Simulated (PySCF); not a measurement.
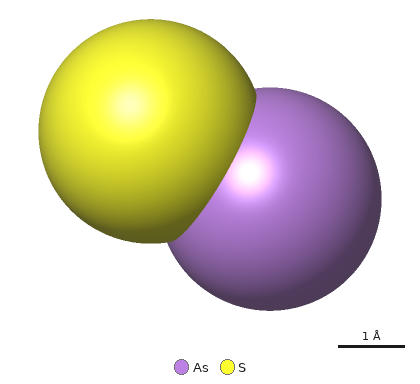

A diatomic species, drawn at its LDA/3-21G (UKS) bond length. State: neutral, doublet. Singly occupied orbitals: π↑. Program: PySCF 2.14.0; non-relativistic.

Give the equilibrium distance, the harmonic wavenumber and the dissociation energy to ground-configuration atoms with LDA/3-21G (UKS); r2SCAN/3-21G (UKS).

The species is AsS.

```json
{"level": "LDA/3-21G (UKS)", "r_e (Å)": "2.120", "ω_e (cm⁻¹)": "502", "D_e (eV)": "4.48"}
{"level": "r2SCAN/3-21G (UKS)", "r_e (Å)": "2.128", "ω_e (cm⁻¹)": "502", "D_e (eV)": "3.29"}
```
